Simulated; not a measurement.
# Ca on Ru(0001): change of the work function, part 3 of 4

How does Ca on the fcc site change the work function of Ru(0001) as the layer fills?

Plane-wave DFT, PBE, built-in PAW.

So far, work function, upper face (eV): step 2 (the clean slab) 5.05; step 3 (37 atoms, coverage 0.111 ML, cell 3x3) 2.50.

## Step 4: The covered slab, k-mesh 6×6×1, coverage 0.25 ML

System of this step: Ca/Ru(0001). The cell holds 17 atoms: 16 Ru and 1 Ca. Cell: a = 5.400 Å, b = 5.400 Å, c = 27.309 Å, α = 90.0°, β = 90.0°, γ = 60.0°. Vacuum lies along c.

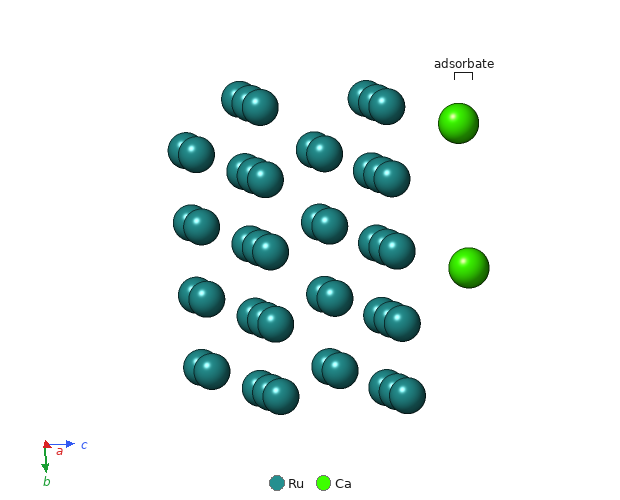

The cell of this step (ruthenium teal, calcium green). 1×2×1 cells are drawn. Some periodic images of atoms are drawn too.

Another coverage, to see how the dipoles act on each other as their distance changes.

Input file input.yaml:

```yaml
crystal:
  lattice:
    - [5.4, 0.0, 0.0]
    - [2.7, 4.6765371804, 0.0]
    - [0.0, 0.0, 27.3087354017]
  atoms:
    - { symbol: Ru, position: [0.3333333333, 0.3333333333, 0.3295648761] }
    - { symbol: Ru, position: [0.0, 0.0, 0.4078694907] }
    - { symbol: Ru, position: [0.3333333333, 0.3333333333, 0.4868840888] }
    - { symbol: Ru, position: [0.0, 0.0, 0.5632376244] }
    - { symbol: Ru, position: [0.3333333333, 0.8333333333, 0.3295648761] }
    - { symbol: Ru, position: [0.0, 0.5, 0.4078694907] }
    - { symbol: Ru, position: [0.3333333333, 0.8333333333, 0.4868840888] }
    - { symbol: Ru, position: [0.0, 0.5, 0.5632376244] }
    - { symbol: Ru, position: [0.8333333333, 0.3333333333, 0.3295648761] }
    - { symbol: Ru, position: [0.5, 0.0, 0.4078694907] }
    - { symbol: Ru, position: [0.8333333333, 0.3333333333, 0.4868840888] }
    - { symbol: Ru, position: [0.5, 0.0, 0.5632376244] }
    - { symbol: Ru, position: [0.8333333333, 0.8333333333, 0.3295648761] }
    - { symbol: Ru, position: [0.5, 0.5, 0.4078694907] }
    - { symbol: Ru, position: [0.8333333333, 0.8333333333, 0.4868840888] }
    - { symbol: Ru, position: [0.5, 0.5, 0.5632376244] }
    - { symbol: Ca, position: [0.1666666667, 0.1666666667, 0.6704351239] }
kpoints:
  mp_grid: { grid: [6, 6, 1] }
hamiltonian:
  xc: pbe
scf:
  occupations: { method: fermi_dirac, width: 0.1 }
  convergence: { dr2_threshold: 1.0e-08 }
efield:
  axis: 3
  dipole_correction: true
  ramp_position: 0.97
  ramp_width: 0.06
relax:
  f_tol: 0.02
  max_steps: 60
  constraints: [{ sites: [0, 1, 4, 5, 8, 9, 12, 13] }]
output:
  dos: { projected: true, e_range: [-8, 4] }
  write_potential: true
  write_density: true
  volumetric_format: npy
  elf: true
```

Command:

```console
$ dft run input.yaml --threads 4 --pin off --max-ram 16384MiB --backend cpu --events-out ev --progress --plain --runs-dir out
```

Numbers of over 12 decimals in the logs are rounded to 6 here.

What it wrote:

```text
[...]
Crystal: 17 atoms, lattice volume = 689.636 Å³
Basis set: ecut = 420 eV, 13381 PW (Γ), exchange–correlation on 80×80×384 points (8 copies of the dense FFT grid, shifted against one another)
Bands: 160, of which v1, the nominal top of the filled ones, is band 133 counted from 1 (132 counted from 0)
Symmetry: 6 space group operations
[...]
k-points: 7 of 36 (time reversal used)
[...]
SCF iter   1: F=—  HF=-95869.276110 eV  |F-HF|=—  |Δ(HF+E_count)|=         —  Δρ=1.64e-2  dr2=5.62e1  ethr=1.77e-3  p=0.453 e·Å  D=1.19e-1 V/Å  ΔV_dip=-3.24 eV  dr2_dipole=3.22e1  V_vac-E_F(+/−)=1.71/4.95 eV  ⟨swp⟩=9.3  Hψ=5320  notcnv=0
[...]
SCF iter  13: F=-95868.534173 eV  HF=-95868.534173 eV  |F-HF|=3.30e-9  |Δ(HF+E_count)|=   3.67e-8  Δρ=4.03e-7  dr2=3.27e-9  ethr=3.76e-12  p=0.320 e·Å  D=8.38e-2 V/Å  ΔV_dip=-2.29 eV  dr2_dipole=4.11e-10  V_vac-E_F(+/−)=2.80/5.09 eV  ⟨swp⟩=11.7  Hψ=8174  notcnv=0
SCF 1 converged in 13 iterations: F = -95868.534173 eV  dr2 = 3.27e-9
[...]
relax step   1: F+E_penalty+E_count = -95868.53417306 eV  Δ(F+E_penalty+E_count) = +0.000e0 eV  max|allowed force component| = 1.332e0 eV/Å  Δτ_max = 0.0000 Å  (13 SCF iters, accepted)
[...]
SCF iter   1: F=—  HF=-95868.822678 eV  |F-HF|=—  |Δ(HF+E_count)|=         —  Δρ=3.64e-3  dr2=6.66e-1  ethr=2.01e-4  p=0.320 e·Å  D=8.38e-2 V/Å  ΔV_dip=-2.29 eV  dr2_dipole=3.56e-2  V_vac-E_F(+/−)=2.81/5.10 eV  ⟨swp⟩=1.9  Hψ=4129  notcnv=0
[...]
eigensolver tolerance schedule calibrated: the retry pair's looser diagonalisation under-reported the residual by θ = 0.20 (0.17/decade); ethr = c·dr2/N_el runs at the constant in force after the calibration composes with the one it found (an armed cap, an earlier calibration), c = 3.6e-2
[...]
SCF iter   2: F=—  HF=-95868.794666 eV  |F-HF|=—  |Δ(HF+E_count)|=   2.80e-2  Δρ=1.79e-3  dr2=5.59e-2  ethr=9.03e-5  p=0.349 e·Å  D=9.15e-2 V/Å  ΔV_dip=-2.50 eV  dr2_dipole=1.47e-3  V_vac-E_F(+/−)=2.59/5.09 eV  ⟨swp⟩=3.3  Hψ=1957  notcnv=0
[...]
SCF iter  11: F=-95868.789663 eV  HF=-95868.789663 eV  |F-HF|=1.26e-8  |Δ(HF+E_count)|=   3.85e-8  Δρ=5.21e-7  dr2=6.38e-9  ethr=1.36e-12  p=0.352 e·Å  D=9.23e-2 V/Å  ΔV_dip=-2.52 eV  dr2_dipole=1.38e-10  V_vac-E_F(+/−)=2.56/5.09 eV  ⟨swp⟩=11.3  Hψ=8193  notcnv=0
SCF 2 converged in 11 iterations: F = -95868.789663 eV  dr2 = 6.38e-9
relax step   2: F+E_penalty+E_count = -95868.78966344 eV  Δ(F+E_penalty+E_count) = -2.555e-1 eV  max|allowed force component| = 1.095e0 eV/Å  Δτ_max = 0.1962 Å  (11 SCF iters, accepted)
SCF iter   1: F=—  HF=-95869.015750 eV  |F-HF|=—  |Δ(HF+E_count)|=         —  Δρ=5.28e-3  dr2=1.72e0  ethr=2.48e-3  p=0.352 e·Å  D=9.23e-2 V/Å  ΔV_dip=-2.52 eV  dr2_dipole=3.10e-1  V_vac-E_F(+/−)=2.59/5.11 eV  ⟨swp⟩=8.0  Hψ=2926  notcnv=0
[...]
SCF iter  12: F=-95868.962987 eV  HF=-95868.962987 eV  |F-HF|=3.45e-9  |Δ(HF+E_count)|=   1.70e-8  Δρ=6.28e-7  dr2=7.16e-9  ethr=3.76e-12  p=0.394 e·Å  D=1.03e-1 V/Å  ΔV_dip=-2.82 eV  dr2_dipole=1.10e-10  V_vac-E_F(+/−)=2.26/5.08 eV  ⟨swp⟩=10.4  Hψ=7615  notcnv=0
SCF 3 converged in 12 iterations: F = -95868.962987 eV  dr2 = 7.16e-9
[...]
relax step   3: F+E_penalty+E_count = -95868.96298700 eV  Δ(F+E_penalty+E_count) = -1.733e-1 eV  max|allowed force component| = 5.051e-1 eV/Å  Δτ_max = 0.1949 Å  (12 SCF iters, accepted)
[...]
relax step   4: F+E_penalty+E_count = -95869.00704397 eV  Δ(F+E_penalty+E_count) = -4.406e-2 eV  max|allowed force component| = 1.721e-1 eV/Å  Δτ_max = 0.1967 Å  (10 SCF iters, accepted)
SCF iter   1: F=—  HF=-95869.012156 eV  |F-HF|=—  |Δ(HF+E_count)|=         —  Δρ=9.66e-4  dr2=1.93e-2  ethr=8.32e-5  p=0.427 e·Å  D=1.12e-1 V/Å  ΔV_dip=-3.06 eV  dr2_dipole=7.63e-4  V_vac-E_F(+/−)=2.02/5.08 eV  ⟨swp⟩=4.1  Hψ=2246  notcnv=0
[...]
SCF iter   9: F=-95869.011928 eV  HF=-95869.011928 eV  |F-HF|=6.59e-9  |Δ(HF+E_count)|=   9.30e-9  Δρ=5.11e-7  dr2=4.46e-9  ethr=3.76e-12  p=0.423 e·Å  D=1.11e-1 V/Å  ΔV_dip=-3.03 eV  dr2_dipole=3.26e-10  V_vac-E_F(+/−)=2.06/5.09 eV  ⟨swp⟩=11.4  Hψ=8258  notcnv=0
SCF 5 converged in 9 iterations: F = -95869.011928 eV  dr2 = 4.46e-9
relax step   5: F+E_penalty+E_count = -95869.01192755 eV  Δ(F+E_penalty+E_count) = -4.884e-3 eV  max|allowed force component| = 1.317e-2 eV/Å  Δτ_max = 0.0352 Å  (9 SCF iters, accepted)
[...]
WARN: The output density's exchange-correlation potential varies sharply where the density is thin. Do not read a vacuum level from v_tot or v_xc, or from such a field of the output density. On a cell that repeats whose density bears no net charge and no dipole along the vacuum's axis use v_es (v_loc + v_h of the components); under efield.dipole_correction with no amplitude use v_es + v_field, which holds any externa [...]
SCF converged after 9 iterations
Free energy (F): -95869.011928 eV
[...]
Internal energy: -95868.354541 eV  (E = F + TS)
E sigma→0 (E₀):  -95868.683234 eV
Entropy (-TS):   -0.657387 eV (-38.670 meV/atom)
Fermi energy:    5.544871 eV
Dipole field:    D = 0.110914 V/Å  (p = 0.422714 e·Å, saw-weighted, corrected)
Work function:   Φ+ = 2.0577 eV   Φ− = 5.0867 eV
[...]
--- Forces (eV/Å), atoms counted from 1 ---
  atom   1  Ru     0.01490757     0.00860689     0.43505866
  atom   2  Ru     0.11918068     0.06880900    -0.41129991
  atom   3  Ru    -0.00674821    -0.00389608    -0.00653980
  atom   4  Ru     0.00514809     0.00297225    -0.00332502
  atom   5  Ru     0.00000000    -0.01721378     0.43505866
  atom   6  Ru    -0.00000000    -0.13761800    -0.41129991
  atom   7  Ru    -0.00000000     0.00779216    -0.00653980
  atom   8  Ru     0.00000000    -0.00594450    -0.00332502
  atom   9  Ru    -0.01490757     0.00860689     0.43505866
  atom  10  Ru    -0.11918068     0.06880900    -0.41129991
  atom  11  Ru     0.00674821    -0.00389608    -0.00653980
  atom  12  Ru    -0.00514809     0.00297225    -0.00332502
  atom  13  Ru     0.00000000     0.00000000     0.38492490
  atom  14  Ru    -0.00000000     0.00000000    -0.45125374
  atom  15  Ru     0.00000000    -0.00000000     0.00056404
  atom  16  Ru     0.00000000    -0.00000000     0.01090374
  atom  17  Ca     0.00000000    -0.00000000     0.01316810
  max |Σ_I F_I| component: 1.12e-5 eV/Å
--- Band table (eV; the first three rows and the last of 7) ---
  k-point 0: bands = [... 129 lower, 5.7115, 5.8633, 6.3145, 6.3145, 6.5102, 6.5300, 6.5448, 6.5448, ... 23 higher]
  k-point 1: bands = [... 129 lower, 5.6477, 5.6974, 5.9803, 6.0619, 6.0737, 6.1894, 6.2116, 6.3722, ... 23 higher]
  k-point 2: bands = [... 129 lower, 5.1908, 5.2087, 5.2685, 5.5176, 5.6311, 5.7351, 5.8166, 5.8702, ... 23 higher]
  k-point 6: bands = [... 129 lower, 4.9698, 5.0365, 5.1697, 5.1777, 5.1792, 5.6873, 5.7524, 5.8062, ... 23 higher]
--- Relaxed structure (5 steps of the walk, 5 accepted, 0 SCFs on fresh bases) ---
  F+E_penalty+E_count = -95869.01192755 eV   max|allowed force component| = 1.317e-2 eV/Å
  atoms:
    - { symbol: Ru, position: [0.333333, 0.333333, 0.329565] }
    - { symbol: Ru, position: [2.66671216701714e-17, 2.6667121670171404e-17, 0.407869] }
    - { symbol: Ru, position: [0.334165, 0.334165, 0.486895] }
    - { symbol: Ru, position: [-0.00474524, -0.00474524, 0.563061] }
    - { symbol: Ru, position: [0.333333, 0.833333, 0.329565] }
    - { symbol: Ru, position: [5.551115123125783e-17, 0.5, 0.407869] }
    - { symbol: Ru, position: [0.334165, 0.831670, 0.486895] }
    - { symbol: Ru, position: [-0.00474524, 0.509490, 0.563061] }
    - { symbol: Ru, position: [0.833333, 0.333333, 0.329565] }
    - { symbol: Ru, position: [0.5, 2.6667121670171404e-17, 0.407869] }
    - { symbol: Ru, position: [0.831670, 0.334165, 0.486895] }
    - { symbol: Ru, position: [0.509490, -0.00474524, 0.563061] }
    - { symbol: Ru, position: [0.833333, 0.833333, 0.329565] }
    - { symbol: Ru, position: [0.5, 0.5, 0.407869] }
    - { symbol: Ru, position: [0.833333, 0.833333, 0.485137] }
    - { symbol: Ru, position: [0.5, 0.5, 0.565123] }
    - { symbol: Ca, position: [0.166667, 0.166667, 0.650195] }
```

The job ended after 2.5 min (4 threads of Arm Neoverse V1, shared host; peak memory 2.7 GiB; 9.8 min of CPU time).

Step by step:

```csv
step,energy less that of the first step (eV),largest force component (eV/Å)
1,0.0000,1.3325
2,-0.2555,1.0950
3,-0.4288,0.5051
4,-0.4729,0.1721
5,-0.4778,0.0132
```

The run keeps the 6 symmetry operations that it works with, so distortions that break them were not tested.

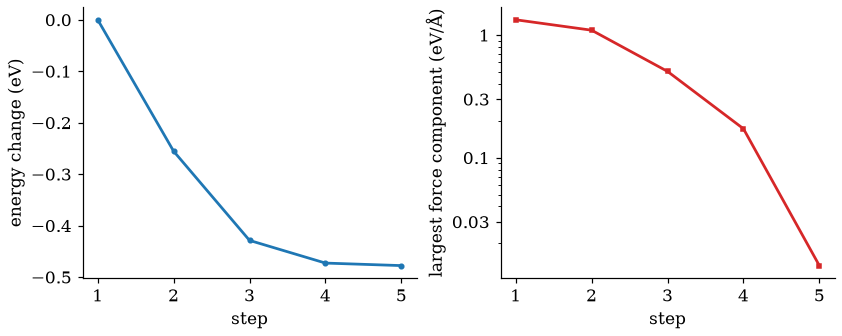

Energy and largest force along the relaxation.

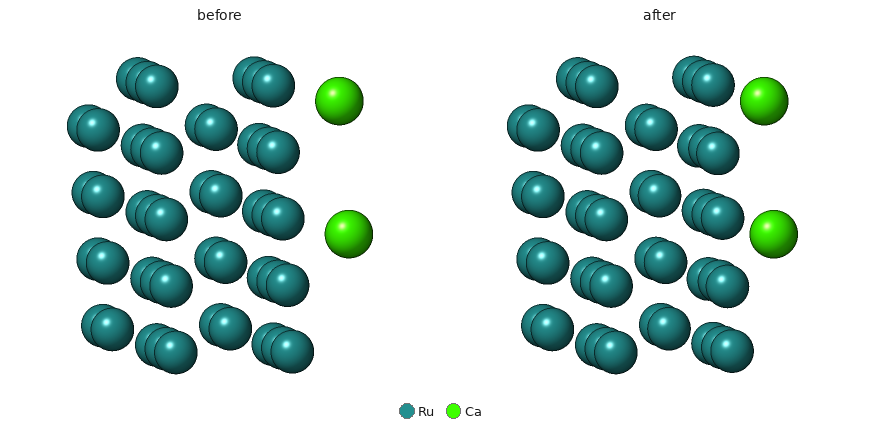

Before and after, at one scale.

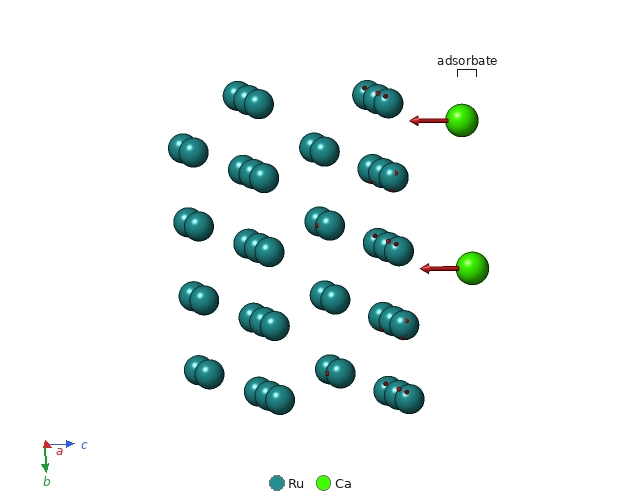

Displacements in the relaxation, exaggerated; the longest in the cell stands for 0.55 Å. 1×2×1 cells are drawn. Some periodic images of atoms are drawn too.

The atoms that moved most (Å):

| atom | dx | dy | dz | length |
| --- | --- | --- | --- | --- |
| Ca17 | 0.000 | 0.000 | -0.553 | 0.553 |
| Ru16 | 0.000 | 0.000 | 0.051 | 0.051 |
| Ru15 | 0.000 | 0.000 | -0.048 | 0.048 |
| Ru4 | -0.038 | -0.022 | -0.005 | 0.045 |
| Ru12 | 0.038 | -0.022 | -0.005 | 0.045 |
| Ru8 | 0.000 | 0.044 | -0.005 | 0.045 |
| Ru7 | 0.000 | -0.008 | 0.000 | 0.008 |
| Ru3 | 0.007 | 0.004 | 0.000 | 0.008 |

Final coordinates:

```
Ru Ca
1.0
     5.40000    0.00000    0.00000
     2.70000    4.67654    0.00000
     0.00000    0.00000   27.30874
Ru Ca
16 1
Direct
  0.33333 0.33333 0.32956
  0.00000 0.00000 0.40787
  0.33417 0.33417 0.48690
  0.99525 0.99525 0.56306
  0.33333 0.83333 0.32956
  0.00000 0.50000 0.40787
  0.33417 0.83167 0.48690
  0.99525 0.50949 0.56306
  0.83333 0.33333 0.32956
  0.50000 0.00000 0.40787
  0.83167 0.33417 0.48690
  0.50949 0.99525 0.56306
  0.83333 0.83333 0.32956
  0.50000 0.50000 0.40787
  0.83333 0.83333 0.48514
  0.50000 0.50000 0.56512
  0.16667 0.16667 0.65019
```

Numbers from this step:

| Item | Value |
| --- | --- |
| energy at zero smearing | -95868.6832 eV |
| work function, upper face | 2.058 eV |
| work function, lower face | 5.087 eV |
| dipole along the normal | 0.4227 e·Å |
| step between the vacuum levels | -3.029 eV |

Running mean over 2.138 Å of the planar mean; the ramp of the sawtooth is left out. Electron's electrostatic potential energy less the Fermi level against z:

```
z (Å)  electron's electrostatic potential energy less the Fermi level (eV)
    4                                                                 5.09
    6                                                                 5.00
    8                                                                -6.25
   10                                                                -14.7
   12                                                                -14.8
   14                                                                -15.2
   16                                                                -11.9
   18                                                                -1.22
   20                                                                 1.63
   22                                                                 2.03
   24                                                                 2.06
```

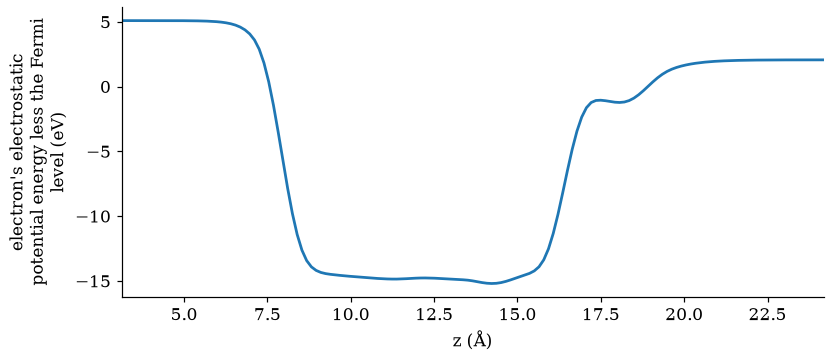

Electron's electrostatic potential energy less the Fermi level against z.

[end of part 3 of 4]

[Logs are printed without paths, hosts, clocks, repeated set-up lines and the standing remarks that a program may print on its own settings, such as how far it seeks lower states.]

[Hosts, paths, dates, database ids (printed as entryN), source tags and the programs' standing remarks are cut or masked in the printed files.]

[Maps of the electrostatic potential energy from the program leave out the sawtooth potential of an applied field or a dipole correction, so their vacuum need not be flat; planar profiles and work functions include it.]
